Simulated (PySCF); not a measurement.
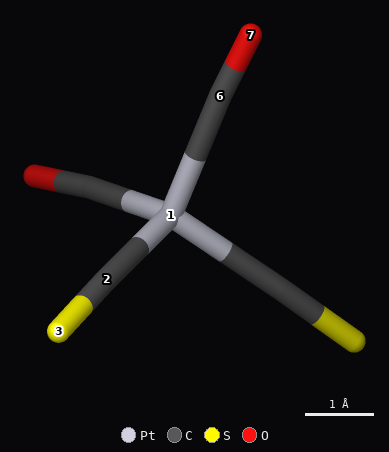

Starting structure of PtC$_{4}$S$_{2}$O$_{2}$. A stick model, seen at a tilt.

The start comes from GFN2-xTB. Its atoms were then displaced at random by about 0.03 Å.

All numbers below come from PySCF 2.14.0, density-fitted response routines, PBE0-D3(BJ)/def2-SVP geometry optimisation, gas phase.

```xyz
9

Pt   -0.0211   -0.0803   -0.0451
C    -0.0779   -0.0327    1.9379
S    -0.0703   -0.0374    3.4560
C     1.9100    0.0118   -0.7222
S     3.2655    0.0057   -1.2168
C    -0.9866    1.6521   -0.6974
O    -1.4314    2.6027   -1.0371
C    -0.9498   -1.6148   -0.7131
O    -1.5056   -2.5764   -0.9879
```

Question: Where does the relaxation end?

Answer: The energy falls by 58.2 kJ/mol in 10 geometry steps. C4 moves most after the best rigid fit: 0.12 Å. Largest moves by element: C 0.12 Å, O 0.10 Å, Pt 0.08 Å, S 0.07 Å. Near-neighbour distances that change, for instance: Pt1–C4 2.048 → 1.931 Å, C4–S5 1.443 → 1.544 Å, Pt1–C6 2.088 → 1.995 Å, Pt1–C8 1.914 → 1.995 Å. Among the angles between lasting bonds that change: C2–Pt1–C6 106.2° → 110.1°, Pt1–C8–O9 173.4° → 176.4°, C6–Pt1–C8 109.4° → 106.7°.

The structure at the end:

```xyz
9

Pt   -0.0056   -0.0148    0.0004
C    -0.0502   -0.0220    1.9316
S    -0.0064   -0.0296    3.4753
C     1.7964   -0.0100   -0.6925
S     3.2606    0.0131   -1.1833
C    -0.9514    1.5957   -0.7002
O    -1.4354    2.5549   -1.0762
C    -0.9862   -1.6050   -0.6990
O    -1.4889   -2.5517   -1.0817
```

The end point in the same view:

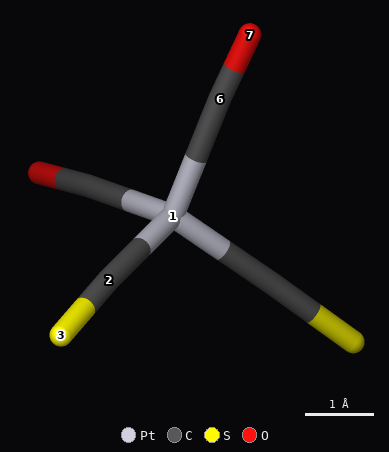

The PBE0-D3(BJ)/def2-SVP geometry optimisation behind this (9 atoms in its input) took 3.4 min (wall time) on one thread of Intel Xeon Platinum 8488C, with a peak memory of 0.62 GiB. The host was shared with other jobs.
